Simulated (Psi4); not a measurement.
Energy and gradient calculation of BHF2 (charge +1)

BHF2, charge +1, multiplicity 2, computed with TPSS/def2-TZVPP, UKS (Psi4 1.11).

The geometry is that of the parent species in another charge or spin state. The geometry comes from this level: PBE0-D4/def2-TZVP.

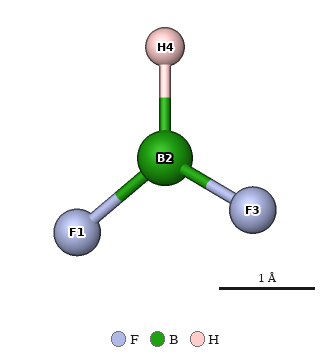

The structure (ball-and-stick view, seen at a tilt; atoms are numbered from 1 in the order of the input). Bond lengths as drawn: B–F 1.31 Å and B–H 1.19 Å.

### Summary

- outcome: converged
- total energy: −224.868171 hartree
- basis functions: 107
- largest force: 5.638 eV/Å
- ⟨S²⟩: 0.754
- hardware: 1 thread of AMD EPYC (Zen 5), 64 GiB of memory available, shared host
- wall time: 35 s
- peak memory: 0.6 GiB

### Input (input.in)
```
memory 1.6 GB

molecule geom {
  1 2
  F      2.18131087     0.86341587    -0.68389188
  B     -0.00359048    -0.05858151     0.04762110
  F     -2.07000600     0.99909820    -0.82940080
  H     -0.10771439    -1.80393256     1.46567158
  units au
  symmetry c1
}

set {
  basis                def2-TZVPP
  reference            uks
  puream               true
  e_convergence        1e-09
  d_convergence        1e-08
  scf_type             pk
  dft_radial_points    99
  dft_spherical_points 590
  maxiter              200
}

e_tot, wfn = gradient("tpss", return_wfn=True)
print_variables()
```

Run as:
```bash
psi4 -n 1 input.in input.out
```

### Log
```
Psi4 1.11 release

gradient() will perform analytic gradient computation.

   => Loading Basis Set <=

    Name: DEF2-TZVPP
    Role: ORBITAL
    Keyword: BASIS

         ---------------------------------------------------------
                                   SCF
                              UKS Reference
                        1 Threads,   1525 MiB Core
         ---------------------------------------------------------

  ==> Geometry <==

    Molecular point group: c1
    Full point group: C1

    Geometry (in Bohr), charge = 1, multiplicity = 2:

       Center              X                  Y                   Z               Mass
    ------------   -----------------  -----------------  -----------------  -----------------
         F            2.141991252829     0.205163286096    -0.149066380260    18.998403162730
         B           -0.042910097171    -0.716834093904     0.582446599740    11.009305360000
         F           -2.109325617171     0.340845616096    -0.294575300260    18.998403162730
         H           -0.147034007171    -2.462185143904     2.000497079740     1.007825032230

  Running in c1 symmetry.

  Rotational constants: A =      2.47849  B =      0.34987  C =      0.30659 [cm^-1]
  Rotational constants: A =  74303.28517  B =  10488.92028  C =   9191.42545 [MHz]
  Nuclear repulsion =   61.888554693034997

  Charge       = 1
  Multiplicity = 2
  Electrons    = 23
  Nalpha       = 12
  Nbeta        = 11

  ==> Algorithm <==

  SCF Algorithm Type is PK.
  DIIS enabled.
  MOM disabled.
  Fractional occupation disabled.
  Guess Type is SAD.
  Energy threshold   = 1.00e-09
  Density threshold  = 1.00e-08
  Integral threshold = 1.00e-12

  ==> Primary Basis <==

  Basis Set: DEF2-TZVPP
    Blend: DEF2-TZVPP
    Number of shells: 39
    Number of basis functions: 107
    Number of Cartesian functions: 123
    Spherical Harmonics?: true
    Max angular momentum: 3

  ==> DFT Potential <==

   => LibXC <=

    Version 7.1.2

   => Composite Functional: TPSS <=

    TPSS Meta-GGA XC Functional

    Deriv               =              1
    GGA                 =           TRUE
    Meta                =           TRUE

    Exchange Hybrid     =          FALSE
    MP2 Hybrid          =          FALSE

   => Exchange Functionals <=

    1.0000   XC_MGGA_X_TPSS

   => Correlation Functionals <=

    1.0000   XC_MGGA_C_TPSS

   => LibXC Density Thresholds  <==

    XC_MGGA_C_TPSS:  1.00E-15
    XC_MGGA_X_TPSS:  1.00E-15

   => Molecular Quadrature <=

    Radial Scheme          =       TREUTLER
    Pruning Scheme         =           NONE
    Nuclear Scheme         =       TREUTLER

    Blocking Scheme        =         OCTREE
    BS radius alpha        =              1
    Pruning alpha          =              1
    Radial Points          =             99
    Spherical Points       =            590
    Total Points           =         226790
    Total Blocks           =           1713
    Max Points             =            256
    Max Functions          =            105
    Weights Tolerance      =       1.00E-15

  ==> Integral Setup <==

  Using in-core PK algorithm.
   Calculation information:
      Number of atoms:                   4
      Number of AO shells:              39
      Number of primitives:             68
      Number of atomic orbitals:       123
      Number of basis functions:       107

      Integral cutoff                 1.00e-12
      Number of threads:                 1

  Performing in-core PK
  Using 33391062 doubles for integral storage.
  We computed 287623 shell quartets total.
  Whereas there are 304590 unique shell quartets.

  ==> DiskJK: Disk-Based J/K Matrices <==

    J tasked:                  Yes
    K tasked:                   No
    wK tasked:                  No
    Memory [MiB]:             1000
    Schwarz Cutoff:          1E-12

  Cached 9.1% of DFT collocation blocks in 0.125 [GiB].

  Minimum eigenvalue in the overlap matrix is 9.7249836782E-04.
  Reciprocal condition number of the overlap matrix is 1.7505930496E-04.
    Using symmetric orthogonalization.

  ==> Pre-Iterations <==

  SCF Guess: Superposition of Atomic Densities via on-the-fly atomic UHF (no occupation information).

   -------------------------
    Irrep   Nso     Nmo
   -------------------------
     A        107     107
   -------------------------
    Total     107     107
   -------------------------

  ==> Iterations <==

                        Total Energy        Delta E     RMS |[F,P]|

   @UKS iter SAD:  -224.85530296467206   -2.24855e+02   0.00000e+00
   @UKS iter   1:  -224.85025221022258    5.05075e-03   2.45530e-03 ADIIS/DIIS
   @UKS iter   2:  -224.81507192229080    3.51803e-02   3.82096e-03 ADIIS/DIIS
   @UKS iter   3:  -224.85754093396770   -4.24690e-02   1.44072e-03 ADIIS/DIIS
   @UKS iter   4:  -224.86798396705353   -1.04430e-02   1.89369e-04 ADIIS/DIIS
   @UKS iter   5:  -224.86575727562268    2.22669e-03   7.20518e-04 ADIIS/DIIS
   @UKS iter   6:  -224.86816400235801   -2.40673e-03   3.19696e-05 DIIS
   @UKS iter   7:  -224.86816966387948   -5.66152e-06   1.25197e-05 DIIS
   @UKS iter   8:  -224.86817059432366   -9.30444e-07   1.17652e-06 DIIS
   @UKS iter   9:  -224.86817059809263   -3.76897e-09   8.93141e-07 DIIS
   @UKS iter  10:  -224.86817060239412   -4.30148e-09   1.58631e-07 DIIS
   @UKS iter  11:  -224.86817060252511   -1.30996e-10   1.70951e-08 DIIS
   @UKS iter  12:  -224.86817060252685   -1.73372e-12   4.56531e-09 DIIS
  Energy and wave function converged.

  ==> Post-Iterations <==

   Electrons on quadrature grid:
      Nalpha   =   12.0000001334 ; deviation = 1.334e-07
      Nbeta    =   11.0000001020 ; deviation = 1.020e-07
      Ntotal   =   23.0000002355 ; deviation = 2.355e-07

   @Spin Contamination Metric:   4.026386777E-03
   @S^2 Expected:                7.500000000E-01
   @S^2 Observed:                7.540263868E-01
   @S   Expected:                5.000000000E-01
   @S   Observed:                5.000000000E-01

    Orbital Energies [Eh]
    ---------------------

    Alpha Occupied:

       1A    -24.797002     2A    -24.796991     3A     -7.060956
       4A     -1.516509     5A     -1.489916     6A     -0.881717
       7A     -0.827398     8A     -0.826298     9A     -0.770549
      10A     -0.723826    11A     -0.720820    12A     -0.716599

    Alpha Virtual:

      13A     -0.358418    14A     -0.216130    15A     -0.180280
      16A     -0.166850    17A     -0.090595    18A     -0.076268
      19A     -0.003997    20A      0.007899    21A      0.096320
      22A      0.135288    23A      0.169408    24A      0.184284
      25A      0.208216    26A      0.308534    27A      0.331714
      28A      0.346296    29A      0.380045    30A      0.396388
      31A      0.429048    32A      0.458536    33A      0.470475
      34A      0.490398    35A      0.554091    36A      0.577568
      37A      0.593304    38A      0.746843    39A      0.888244
      40A      0.939956    41A      1.004807    42A      1.230685
      43A      1.299907    44A      1.347358    45A      1.361378
      46A      1.394140    47A      1.446464    48A      1.488662
      49A      1.578288    50A      1.614468    51A      1.705945
      52A      1.719633    53A      1.824280    54A      1.897102
      55A      1.942443    56A      2.003457    57A      2.065867
      58A      2.293726    59A      2.328557    60A      2.376892
      61A      2.432561    62A      2.473220    63A      2.545066
      64A      2.838696    65A      2.980729    66A      3.016558
      67A      3.024333    68A      3.232997    69A      3.242743
      70A      3.339099    71A      3.453542    72A      3.550009
      73A      3.565543    74A      3.745493    75A      3.861779
      76A      3.890431    77A      3.968623    78A      4.173764
      79A      4.430474    80A      4.792590    81A      6.485093
      82A      6.487407    83A      6.497591    84A      6.502335
      85A      6.535405    86A      6.614009    87A      6.647168
      88A      6.677809    89A      6.736970    90A      6.751952
      91A      6.794253    92A      6.799800    93A      6.985678
      94A      7.065954    95A      7.860726    96A      7.957292
      97A      7.988517    98A      8.014804    99A      8.317489
     100A      8.403662   101A      8.437221   102A      8.490567
     103A      8.543745   104A      8.747701   105A     15.417149
     106A     56.545134   107A     56.747469

    Beta Occupied:

       1A    -24.788231     2A    -24.788223     3A     -7.059918
       4A     -1.499331     5A     -1.471549     6A     -0.855746
       7A     -0.806712     8A     -0.787492     9A     -0.765206
      10A     -0.714279    11A     -0.690807

    Beta Virtual:

      12A     -0.654192    13A     -0.350214    14A     -0.201666
      15A     -0.169322    16A     -0.149483    17A     -0.088290
      18A     -0.062981    19A      0.001553    20A      0.014353
      21A      0.113788    22A      0.155690    23A      0.176158
      24A      0.200389    25A      0.210602    26A      0.314885
      27A      0.341889    28A      0.349375    29A      0.396419
      30A      0.399073    31A      0.439091    32A      0.472515
      33A      0.479214    34A      0.491694    35A      0.563937
      36A      0.594535    37A      0.623321    38A      0.774120
      39A      0.900748    40A      0.951928    41A      1.037925
      42A      1.233392    43A      1.308406    44A      1.356209
      45A      1.365073    46A      1.400604    47A      1.452927
      48A      1.499786    49A      1.588336    50A      1.625538
      51A      1.721042    52A      1.737740    53A      1.839578
      54A      1.909556    55A      1.964287    56A      2.012605
      57A      2.075555    58A      2.302702    59A      2.343150
      60A      2.384848    61A      2.440183    62A      2.494823
      63A      2.560314    64A      2.875699    65A      3.005834
      66A      3.032548    67A      3.047499    68A      3.262424
      69A      3.265950    70A      3.366836    71A      3.465424
      72A      3.581072    73A      3.585640    74A      3.764906
      75A      3.897731    76A      3.907580    77A      3.977996
      78A      4.153039    79A      4.445080    80A      4.795632
      81A      6.499885    82A      6.502546    83A      6.517092
      84A      6.522378    85A      6.555485    86A      6.632440
      87A      6.656757    88A      6.689559    89A      6.755203
      90A      6.770358    91A      6.811392    92A      6.811857
      93A      7.005265    94A      7.087918    95A      7.889950
      96A      7.982901    97A      8.021426    98A      8.041136
      99A      8.333979   100A      8.418603   101A      8.460271
     102A      8.515169   103A      8.566269   104A      8.777548
     105A     15.415606   106A     56.556064   107A     56.758435

    Final Occupation by Irrep:
              A
    DOCC [    11 ]
    SOCC [     1 ]
    NA   [    12 ]
    NB   [    11 ]

  @UKS Final Energy:  -224.86817060252685

   => Energetics <=

    Nuclear Repulsion Energy =             61.8885546930349975
    One-Electron Energy =                -427.0298554180145629
    Two-Electron Energy =                 165.3172342009695228
    DFT Exchange-Correlation Energy =     -25.0441040785168205
    Empirical Dispersion Energy =           0.0000000000000000
    VV10 Nonlocal Energy =                  0.0000000000000000
    Total Energy =                       -224.8681706025268454

  UHF NO Occupations:
  HONO-2 :   10  A 1.9995570
  HONO-1 :   11  A 1.9985350
  HONO-0 :   12  A 1.0000000
  LUNO+0 :   13  A 0.0014650
  LUNO+1 :   14  A 0.0004430
  LUNO+2 :   15  A 0.0000327
  LUNO+3 :   16  A 0.0000278

Computation Completed

Properties will be evaluated at   0.000000,   0.000000,   0.000000 [a0]

Properties computed using the SCF density matrix

 Multipole Moments:

 ------------------------------------------------------------------------------------
     Multipole            Electronic (a.u.)      Nuclear  (a.u.)        Total (a.u.)
 ------------------------------------------------------------------------------------

 L = 1.  Multiply by 2.5417464519 to convert [e a0] to [Debye]
 Dipole X            :          0.0052265           -0.0675938           -0.0623673
 Dipole Y            :          0.0885383           -1.1322755           -1.0437372
 Dipole Z            :         -0.0719010            0.9199550            0.8480540
 Magnitude           :                                                    1.3462810

 ------------------------------------------------------------------------------------

	total time  =         29 seconds =       0.48 minutes

         ------------------------------------------------------------
                                   SCF GRAD
         ------------------------------------------------------------

  ==> Geometry <==

    Molecular point group: c1
    Full point group: C1

    Geometry (in Bohr), charge = 1, multiplicity = 2:

       Center              X                  Y                   Z               Mass
    ------------   -----------------  -----------------  -----------------  -----------------
         F            2.141991252829     0.205163286096    -0.149066380260    18.998403162730
         B           -0.042910097171    -0.716834093904     0.582446599740    11.009305360000
         F           -2.109325617171     0.340845616096    -0.294575300260    18.998403162730
         H           -0.147034007171    -2.462185143904     2.000497079740     1.007825032230

  Nuclear repulsion =   61.888554693034997

  ==> Basis Set <==

  Basis Set: DEF2-TZVPP
    Blend: DEF2-TZVPP
    Number of shells: 39
    Number of basis functions: 107
    Number of Cartesian functions: 123
    Spherical Harmonics?: true
    Max angular momentum: 3

  ==> DirectJKGrad: Integral-Direct SCF Gradients <==

    Gradient:                    1
    J tasked:                  Yes
    K tasked:                   No
    wK tasked:                  No
    Integrals threads:           1
    Schwarz Cutoff:          1E-12

  ==> DFT Potential <==

   => LibXC <=

    Version 7.1.2

   => Composite Functional: TPSS <=

    TPSS Meta-GGA XC Functional

    Deriv               =              1
    GGA                 =           TRUE
    Meta                =           TRUE

    Exchange Hybrid     =          FALSE
    MP2 Hybrid          =          FALSE

   => Exchange Functionals <=

    1.0000   XC_MGGA_X_TPSS

   => Correlation Functionals <=

    1.0000   XC_MGGA_C_TPSS

   => LibXC Density Thresholds  <==

    XC_MGGA_C_TPSS:  1.00E-15
    XC_MGGA_X_TPSS:  1.00E-15

   => Molecular Quadrature <=

    Radial Scheme          =       TREUTLER
    Pruning Scheme         =           NONE
    Nuclear Scheme         =       TREUTLER

    Blocking Scheme        =         OCTREE
    BS radius alpha        =              1
    Pruning alpha          =              1
    Radial Points          =             99
    Spherical Points       =            590
    Total Points           =         226790
    Total Blocks           =           1713
    Max Points             =            256
    Max Functions          =            105
    Weights Tolerance      =       1.00E-15

  -Total Gradient:
     Atom            X                  Y                   Z
    ------   -----------------  -----------------  -----------------
       1       -0.006168980169     0.024195010416    -0.019722510146
       2       -0.005126755546    -0.085007290118     0.069069557607
       3        0.009084057386     0.023682265611    -0.019179359352
       4        0.002209503258     0.037094057257    -0.030138444149

	total time  =          5 seconds =       0.08 minutes

  Variable Map:
  ----------------------------------------------------------------------------
  "CURRENT ENERGY"              =>    -224.868170602527
  "CURRENT REFERENCE ENERGY"    =>    -224.868170602527
  "DD SOLVATION ENERGY"         =>       0.000000000000
  "DFT FUNCTIONAL TOTAL ENERGY" =>    -224.868170602527
  "DFT TOTAL ENERGY"            =>    -224.868170602527
  "DFT VV10 ENERGY"             =>       0.000000000000
  "DFT XC ENERGY"               =>     -25.044104078517
  "GRID ELECTRONS ALPHA"        =>      12.000000133446
  "GRID ELECTRONS BETA"         =>      11.000000102021
  "GRID ELECTRONS TOTAL"        =>      23.000000235467
  "NUCLEAR REPULSION ENERGY"    =>      61.888554693035
  "ONE-ELECTRON ENERGY"         =>    -427.029855418015
  "PCM POLARIZATION ENERGY"     =>       0.000000000000
  "PE ENERGY"                   =>       0.000000000000
  "SCF ITERATION ENERGY"        =>    -224.868170602527
  "SCF ITERATIONS"              =>      12.000000000000
  "SCF TOTAL ENERGY"            =>    -224.868170602527
  "TWO-ELECTRON ENERGY"         =>     165.317234200970
  "XC GRID RADIAL POINTS"       =>      99.000000000000
  "XC GRID SPHERICAL POINTS"    =>     590.000000000000
  "XC GRID TOTAL POINTS"        =>  226790.000000000000

  Array Variable Map:
  ----------------------------------------------------------------------------
  "CURRENT DIPOLE"              =>      -0.062367277762 ... 0.848053952812 1 by 3
  "CURRENT GRADIENT"            =>      -0.006168980169 ... -0.030138444149 4 by 3
  "DFT TOTAL GRADIENT"          =>      -0.006168980169 ... -0.030138444149 4 by 3
  "SCF DIPOLE"                  =>      -0.062367277762 ... 0.848053952812 1 by 3
  "SCF TOTAL ENERGIES"          =>    -224.855302964672 ... -224.868170602527 1 by 13
  "SCF TOTAL GRADIENT"          =>      -0.006168980169 ... -0.030138444149 4 by 3

    Psi4 run time: 0:00:34.06
```
